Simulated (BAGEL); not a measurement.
**A workflow on AlGeH4F (SMILES [F][AlH][GeH3])**

Wanted: the energy (HF/6-31G*), then a single-point energy (NEVPT2(2,2)/6-31G*) of AlGeH4F. 

The calculation is run with BAGEL 1.2.2.

2 further runs of the same task are left out: 2 set aside as unsound or not needed.

### 1 The structure to begin with

AlGeH4F: 7 atoms, total charge 0, spin state singlet. SMILES: `[F][AlH][GeH3]`. The Al2–H4 distance was set to 3.004 Å, away from the relaxed value. At this shape a bond of the SMILES string is far longer than usual.

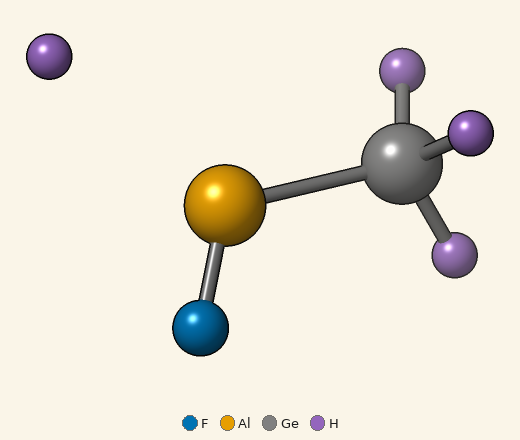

The structure, seen from a chosen angle (fluorine blue, aluminium amber, germanium grey, hydrogen purple).

### 2 A single-point energy at HF/6-31G(d) (density fitting with svp-jkfit, spherical functions) (run 1)

hf.json reads:

```json
{ "bagel" : [

{
  "title" : "molecule",
  "basis" : "6-31gs.json",
  "df_basis" : "svp-jkfit",
  "angstrom" : "true",
  "geometry" : [
    { "atom" : "F", "xyz" : [      -2.627950,      -0.288279,       1.156780 ] },
    { "atom" : "Al", "xyz" : [      -1.117450,      -0.127579,       0.506880 ] },
    { "atom" : "Ge", "xyz" : [      -0.197750,       2.159821,       0.375180 ] },
    { "atom" : "H", "xyz" : [       0.204000,      -2.659900,      -0.422600 ] },
    { "atom" : "H", "xyz" : [      -0.530250,       2.798721,      -0.987720 ] },
    { "atom" : "H", "xyz" : [      -0.762350,       3.086521,       1.465080 ] },
    { "atom" : "H", "xyz" : [       1.337350,       2.159721,       0.502580 ] }
  ]
},

{
  "title" : "hf"
},

{
  "title" : "print",
  "file" : "orbitals.molden",
  "orbitals" : "true"
}

]}
```

The basis set 6-31G* is read from a file made from the Basis Set Exchange's data (not shown).

Run with:

```bash
$ BAGEL_NUM_THREADS=1 BAGEL hf.json > hf.out
```

The program printed:

```text
* using 1 threads per process

  ===============================================================
  ===============================================================

  *** Geometry ***

  { "atom" : "F", "xyz" : [     -4.966106,     -0.544768,      2.185997 ] },
  { "atom" : "Al", "xyz" : [     -2.111674,     -0.241089,      0.957864 ] },
  { "atom" : "Ge", "xyz" : [     -0.373693,      4.081470,      0.708987 ] },
  { "atom" : "H", "xyz" : [      0.385504,     -5.026483,     -0.798598 ] },
  { "atom" : "H", "xyz" : [     -1.002027,      5.288816,     -1.866520 ] },
  { "atom" : "H", "xyz" : [     -1.440633,      5.832679,      2.768600 ] },
  { "atom" : "H", "xyz" : [      2.527225,      4.081281,      0.949739 ] },

  Number of auxiliary basis functions:      543

  Since a DF basis is specified, we compute 2- and 3-index integrals:
    o Being stored without compression. Storage requirement is 0.023 GB

  Number of basis functions:       72
  Number of electrons      :       58

    * METHOD: MOLECULE                             0.32

  *** RHF ***

  === Nuclear Repulsion ===
   220.0734200301

      * DIIS with orbital gradients will be used.

  === RHF iteration (6-31gs.json) ===
      0      -2418.47700866          0.01918368           0.09
      1      -2418.59758329          0.01339339           0.09
      2      -2418.66556137          0.00138287           0.09
      3      -2418.66771445          0.00033668           0.09
      4      -2418.66784173          0.00008685           0.09
      5      -2418.66785257          0.00002384           0.09
      6      -2418.66785307          0.00001012           0.09
      7      -2418.66785313          0.00000279           0.09
      8      -2418.66785314          0.00000094           0.09
      9      -2418.66785314          0.00000029           0.09
     10      -2418.66785314          0.00000006           0.09
     11      -2418.66785314          0.00000001           0.09
     12      -2418.66785314          0.00000001           0.09
    * SCF iteration converged.

    * Permanent dipole moment:
           (   -0.077657,    -1.321180,    -0.159606) a.u.

    * METHOD: HF                                   1.40

    * METHOD: PRINT                                0.01

  ===============================================================
```

It took 1.9 s on 1 thread of Arm Neoverse V1, shared host; peak memory 0.18 GiB.

### 3 A single-point energy at NEVPT2(2,2)/6-31G(d) (density fitting with svp-jkfit, spherical functions) (run 2)

input.json reads:

```json
{ "bagel": [

{
  "title": "molecule",
  "basis": "6-31gs.json",
  "df_basis": "svp-jkfit",
  "angstrom": true,
  "geometry": [
    { "atom": "F", "xyz": [      -2.627950,      -0.288279,       1.156780 ] },
    { "atom": "Al", "xyz": [      -1.117450,      -0.127579,       0.506880 ] },
    { "atom": "Ge", "xyz": [      -0.197750,       2.159821,       0.375180 ] },
    { "atom": "H", "xyz": [       0.204000,      -2.659900,      -0.422600 ] },
    { "atom": "H", "xyz": [      -0.530250,       2.798721,      -0.987720 ] },
    { "atom": "H", "xyz": [      -0.762350,       3.086521,       1.465080 ] },
    { "atom": "H", "xyz": [       1.337350,       2.159721,       0.502580 ] }
  ]
},

{
  "title": "hf",
  "charge": 0
},

{
  "title": "nevpt2",
  "nstate": 1,
  "nact": 2,
  "nclosed": 28,
  "charge": 0,
  "active": [29, 30],
  "maxiter": 200,
  "natocc": true,
  "ncore": 15
},

{
  "title": "print",
  "file": "orbitals.molden",
  "orbitals": true
}

]}
```

The basis set 6-31G* is read from a file made from the Basis Set Exchange's data (not shown).

Run with:

```bash
$ BAGEL_NUM_THREADS=1 BAGEL input.json > input.out
```

The program printed:

```text
* using 1 threads per process

  ===============================================================
  ===============================================================

  *** Geometry ***

  { "atom" : "F", "xyz" : [     -4.966106,     -0.544768,      2.185997 ] },
  { "atom" : "Al", "xyz" : [     -2.111674,     -0.241089,      0.957864 ] },
  { "atom" : "Ge", "xyz" : [     -0.373693,      4.081470,      0.708987 ] },
  { "atom" : "H", "xyz" : [      0.385504,     -5.026483,     -0.798598 ] },
  { "atom" : "H", "xyz" : [     -1.002027,      5.288816,     -1.866520 ] },
  { "atom" : "H", "xyz" : [     -1.440633,      5.832679,      2.768600 ] },
  { "atom" : "H", "xyz" : [      2.527225,      4.081281,      0.949739 ] },

  Number of auxiliary basis functions:      543

[... 21 lines left out ...]
    * SCF iteration converged.
[... 1 line left out ...]
    * Permanent dipole moment:
[... 22 lines left out ...]
      0  0     -2418.69851168     4.10e-03      0.03

      1  0     -2418.72078683     1.29e-03      0.46
[... 19 lines of this table left out ...]
     11  0     -2418.72293027     7.96e-09      0.38

    * Second-order optimization converged. *

     guess   0:   closed 1.                   open ..

  === FCI iteration ===

      0  0     -2418.66040220     7.17e-02      0.00
      1  0     -2418.71897817     1.72e-02      0.00
      2  0 *   -2418.72293027     2.05e-16      0.00

     * ci vector, state   0, <S^2> = 0.0000
       2.     0.9153099974
       .2    -0.4027500573

  === DF-NEVPT2 calculation ===

    * 3-index integral transformation done
    * assembly done

      NEVPT2 correlation energy:   -0.4598401900      0.11

          (+0)     -0.4398173726
          (+0)'    -0.0025584701
          (+1)     -0.0071376823
          (+1)'    -0.0000000000
          (+2)     -0.0001733000
          (-1)     -0.0097524369
          (-1)'     0.0000000000
          (-2)     -0.0004009282

      NEVPT2 total energy:       -2419.1827704639

    * METHOD: NEVPT2                               5.43

    * METHOD: PRINT                                0.01

  ===============================================================
```

Wall time 7.5 s (1 thread of Arm Neoverse V1, shared host); peak memory 0.18 GiB.

### 4 What came out

| quantity | value |
| --- | --- |
| run 1, HF/6-31G*: total energy | -2418.66785 Eh |
| run 1, HF/6-31G*: dipole moment | 3.39 D |
| run 1, HF/6-31G*: HOMO energy | -8.18 eV |
| run 1, HF/6-31G*: LUMO energy | -0.03 eV |
| run 1, HF/6-31G*: HOMO–LUMO gap | 8.15 eV |
| run 2, NEVPT2(2,2)/6-31G*: total energy | -2419.18277 Eh |
